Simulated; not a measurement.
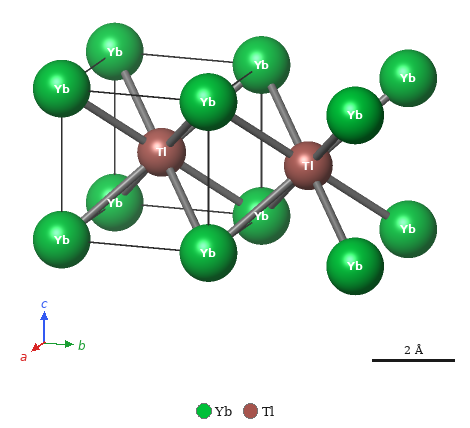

The input geometry (ball-and-stick view of the cell of the calculation, repeated 1 × 2 × 1, seen slightly off an axis). Near neighbours in the crystal (not all of them lie inside the picture): Yb has 8 Tl at 3.31 Å; Tl has 8 Yb at 3.31 Å.

# Single-point calculation of YbTl

The run: single-point calculation of YbTl (2 atoms in the cell). Method and program: DFT PBEsol, scalar-relativistic, plane waves, PAW, no spin polarisation.

It belongs to a series of runs on one base structure; here: volume 27.857 Å³/atom.

Input file:
```yaml
crystal:
  lattice:
    - [3.8193390067, 0.0, 0.0]
    - [0.0, 3.8193390067, 0.0]
    - [0.0, 0.0, 3.8193390067]
  atoms:
    - { symbol: Yb, position: [0.0, 0.0, 0.0] }
    - { symbol: Tl, position: [0.5, 0.5, 0.5] }
basis:
  ecutwfc: 420
  ecutrho_ratio: 4
kpoints:
  mp_grid: { grid: [10, 10, 10] }
hamiltonian:
  xc: pbesol
scf:
  occupations: { method: gaussian, width: 0.05 }
output:
  forces: true
  stress: true
  eigenvalues: true
```

Run as:
```bash
dft run input.yaml --threads 8 --pin off --max-ram 15360MiB --backend cpu --events-out ev --progress --plain --runs-dir out
```

Output:
```
Engine: dft, aarch64-unknown-linux-gnu
Pseudopotentials: kind: paw
Pseudopotential: Yb, paw, valence charge 24, recommended cutoff 420 eV (normal), Yb.paw
Pseudopotential: Tl, paw, valence charge 13, recommended cutoff 420 eV (normal), Tl.paw
Functional definition: PBEsol
  exchange = pbesol_x
  correlation = pbesol_c
Crystal: 2 atoms, lattice volume = 55.714 Å³
Basis set: ecut = 420 eV, 1045 PW (Γ), exchange–correlation on 54×54×54 points (8 copies of the dense FFT grid, shifted against one another)
Bands: 23, of which v1, the nominal top of the filled ones, is band 19 counted from 1 (18 counted from 0)
Symmetry: 48 space group operations
Space group: Pm-3m (ITA 221), of the structure as read, at distance tolerance 3.8e-5 Å
k-points: 56 of 1000
Non-local potential: Yb, projectors of the file, l = 0: 3, l = 1: 2, l = 2: 2, l = 3: 3
Non-local potential: Tl, projectors of the file, l = 0: 2, l = 1: 2, l = 2: 2, l = 3: 1
PAW form: soft (Blöchl's): semilocal exchange-correlation on the pseudo side does not see the compensation charge
PAW frozen core: Yb, regenerated for the run's functional, and the local potential with it (the file was generated under x = pbe(κ = 0.804, μ = 0.2195149727645171), c = pbe(β = 0.06672455060314922))
PAW frozen core: Tl, regenerated for the run's functional, and the local potential with it (the file was generated under x = pbe(κ = 0.804, μ = 0.2195149727645171), c = pbe(β = 0.06672455060314922))
PAW one-centre angular grid: Yb, 590 points (default); XC on 64 Gauss nodes
PAW one-centre angular grid: Tl, 590 points (default); XC on 64 Gauss nodes
Initial density: superposition of atomic densities (neutral atoms: chi_scale 0, normalization atom), corrected by the library's trained network
Initial wavefunctions: pseudopotential atomic-orbital guess
Functional: x = pbesol(κ = 0.804, μ = 0.12345679012345678), c = pbesol(β = 0.046)
SCF iter   1: F=—  HF=-24973.152170 eV  |F-HF|=—  |Δ(HF+E_count)|=         —  Δρ=1.92e-2  dr2=1.86e-1  ethr=1.77e-3  ⟨swp⟩=5.6  Hψ=5942  notcnv=0
preconditioner: auto → Resta (q_TF=auto, 2.548 Å⁻¹)  ε∞=8.3  [insulator: Δε(μ)=0.133 eV  Ē_g=10.908 eV  σ=0.050 eV  W_gap=0.73  n_scr=18 (ndim 8)  ℏωp=29.4 eV  f_vac=0.000  D(μ)=0.65/eV (n_scr^D=0)  ε∞_Penn≈8.3]
SCF iter   2: F=—  HF=-24973.130222 eV  |F-HF|=—  |Δ(HF+E_count)|=   2.19e-2  Δρ=4.10e-3  dr2=1.11e-2  ethr=5.02e-4  ⟨swp⟩=2.7  Hψ=2735  notcnv=0  defer=6
preconditioner: auto → Kerker (q_TF=auto, 2.548 Å⁻¹)  [metal: Δε(μ)=0.031 eV  Ē_g=10.824 eV  σ=0.050 eV  W_gap=0.32  n_scr=18 (ndim 8)  ℏωp=29.4 eV  f_vac=0.000  D(μ)=0.86/eV (n_scr^D=6)]
SCF iter   3: F=—  HF=-24973.127301 eV  |F-HF|=—  |Δ(HF+E_count)|=   2.92e-3  Δρ=1.88e-3  dr2=3.54e-3  ethr=2.99e-5  ⟨swp⟩=1.4  Hψ=1534  notcnv=0  defer=14
SCF iter   4: F=—  HF=-24973.126108 eV  |F-HF|=—  |Δ(HF+E_count)|=   1.19e-3  Δρ=4.45e-4  dr2=2.05e-4  ethr=9.56e-6  ⟨swp⟩=2.0  Hψ=1856  notcnv=0  defer=14
SCF iter   5: F=—  HF=-24973.126292 eV  |F-HF|=—  |Δ(HF+E_count)|=   1.84e-4  Δρ=3.68e-4  dr2=5.49e-5  ethr=5.55e-7  ⟨swp⟩=2.5  Hψ=2099  notcnv=0  defer=14
SCF iter   6: F=—  HF=-24973.126286 eV  |F-HF|=—  |Δ(HF+E_count)|=   6.67e-6  Δρ=2.24e-4  dr2=2.91e-5  ethr=1.48e-7  ⟨swp⟩=2.2  Hψ=2262  notcnv=0  defer=14
SCF iter   7: F=—  HF=-24973.126282 eV  |F-HF|=—  |Δ(HF+E_count)|=   3.58e-6  Δρ=3.68e-5  dr2=6.43e-7  ethr=7.86e-8  ⟨swp⟩=1.3  Hψ=1299  notcnv=0  defer=14
SCF iter   8: F=—  HF=-24973.126282 eV  |F-HF|=—  |Δ(HF+E_count)|=   2.41e-7  Δρ=2.39e-5  dr2=2.54e-7  ethr=2.70e-10  ⟨swp⟩=9.1  Hψ=7564  notcnv=0
SCF iter   9: F=-24973.126282 eV  HF=-24973.126282 eV  |F-HF|=8.69e-10  |Δ(HF+E_count)|=   4.32e-8  Δρ=1.59e-6  dr2=1.97e-9  ethr=2.70e-10  ⟨swp⟩=3.9  Hψ=5522  notcnv=0
SCF 1 converged in 9 iterations: F = -24973.126282 eV  dr2 = 1.97e-9
  greatest PAW one-centre occupation: 0.997 electrons in one spin orbital (limit 2), on the Yb atom at site 0 (counted from 0), in its partial waves of l = 0
SCF converged after 9 iterations
Free energy (F): -24973.126282 eV
Harris-Foulkes:  -24973.126282 eV  (|F-HF|=8.69e-10)
Internal energy: -24973.125090 eV  (E = F + TS)
E sigma→0 (E₀):  -24973.125686 eV
Entropy (-TS):   -0.001192 eV (-0.596 meV/atom)
Fermi energy:    12.377631 eV
--- Per-component energies (eV) ---
  E_band       = 74.303044
  E_kinetic    = 690.164739
  E_local      = -6943.847866  (includes V_loc(G=0)·N_el)
  E_nonlocal   = 873.372209
  E_hartree    = 2980.846723
  E_xc         = -391.114542
  E_vxc        = -345.595357  (∫ρ·V_xc dr)
  E_paw        = -17255.704531  (= ΣΔE_a)
  E_vpaw       = -161.485925  (= ΣTr[D̂ρ^β])
  E_aug_tail   = 0.000036  (compensation charges beyond the density's cutoff)
  E_ewald      = -4928.009318
  E_core_change = 1.167459  (= ΣΔE_core)
  E_smearing   = -0.001192  (= −TS)
  E_closure    = -0.000000  (closes the sum)
  Σ components = -24973.126282   (vs F -24973.126282, Δ=0.00e0)
--- Forces (eV/Å), atoms counted from 1 ---
  atom   1  Yb     0.00000000     0.00000000    -0.00000000
  atom   2  Tl     0.00000000    -0.00000000    -0.00000000
  max |Σ_I F_I| component: 4.24e-30 eV/Å
--- Stress (GPa, compression-positive) ---
       -1.725679      -0.000000       0.000000
        0.000000      -1.725679      -0.000000
        0.000000      -0.000000      -1.725679
  P = ⅓ Tr σ = -1.7257 GPa (-17.257 kbar)
--- Band table (eV; the first three rows and the last of 56) ---
  k-point 0: bands = ["-39.1637", "-11.4892", "-11.4892", "-11.4892", "0.8110", "0.8110", "1.0239", "1.0239", "1.0239", "3.5497", "12.0217", "12.0217", "12.0217", "12.0390", "12.0390", "12.0390", "12.0539", "13.4142", "13.4142", "15.6310", "15.6310", "15.6310", "16.9338"]
  k-point 1: bands = ["-39.1634", "-11.5042", "-11.4882", "-11.4882", "0.8140", "0.8338", "1.0185", "1.0185", "1.0253", "3.6716", "11.9939", "12.0273", "12.0273", "12.0368", "12.0416", "12.0416", "12.0541", "13.0119", "13.4371", "15.1058", "15.3614", "15.3614", "17.5923"]
  k-point 2: bands = ["-39.1624", "-11.5430", "-11.4856", "-11.4856", "0.8218", "0.8928", "1.0045", "1.0045", "1.0289", "4.0295", "11.5416", "12.0313", "12.0410", "12.0410", "12.0510", "12.0510", "12.0546", "12.1584", "13.4989", "14.8525", "14.8525", "15.3204", "17.5699"]
  k-point 55: bands = ["-39.1527", "-11.6040", "-11.6040", "-11.6040", "0.8895", "0.8895", "0.8895", "1.2131", "1.2131", "8.0062", "10.5701", "10.5701", "10.5701", "12.0494", "12.0494", "12.0494", "12.0864", "12.0864", "12.0864", "12.1592", "16.6567", "16.6567", "16.6567"]
```

Summary:

```json
{"quantity": "outcome", "value": "converged"}
{"quantity": "space group (tolerance 0.01 Å)", "value": "Pm-3m (221)"}
{"quantity": "electrons treated", "value": "37"}
{"quantity": "free energy", "value": "−24973.1263 eV"}
{"quantity": "Fermi energy", "value": "12.378 eV"}
{"quantity": "gap on the k-point mesh", "value": "none (metallic)"}
{"quantity": "pressure", "value": "−1.73 GPa"}
{"quantity": "largest force (length of the vector)", "value": "under 0.001 eV/Å"}
{"quantity": "hardware", "value": "8 threads of Arm Neoverse V1, 112 GiB of memory available, shared host"}
{"quantity": "wall time", "value": "1.2 s (CPU time 6.4 s)"}
{"quantity": "peak memory", "value": "0.44 GiB"}
```

Spin–orbit coupling is left out, which matters for Tl.
